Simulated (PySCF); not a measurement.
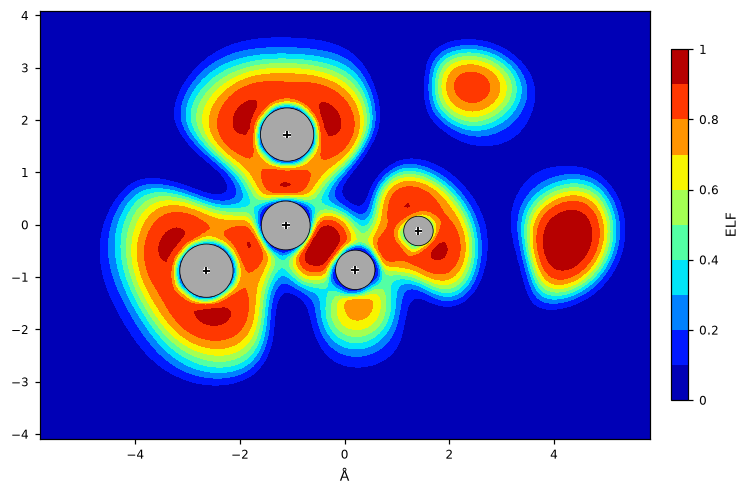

The electron localisation function on a plane through atoms (crosses mark nuclei in the plane; grey discs cover the cores).

Level of theory: PBE0/pcSseg-1, SCF density, gas phase, non-relativistic (PySCF 2.14.0).

Candidates:
A. C8H10Si
B. C6H10B2Cl2
C. C2H8AlBCl2O (SMILES C[O+]([AlH3-])CB(Cl)Cl)

> Which system is this?

Candidate C: C2H8AlBCl2O on the plane of atoms C4, B5 and Cl7, which holds O, C, B and Cl. C–O (1.42 Å): the ELF peaks at about 0.90 between the atoms (a polar covalent bond). C–B (1.58 Å): the ELF peaks at about 1 between the atoms, as expected for a covalent bond.

Timing: 3 timed runs behind this (PBE0/pcSseg-1 NMR shielding; inputs of 15 to 20 atoms) took 34 to 60 s of wall time each, on one thread of AMD EPYC 7R43 or AMD EPYC 9R45. The hosts were shared, so the times are rough.
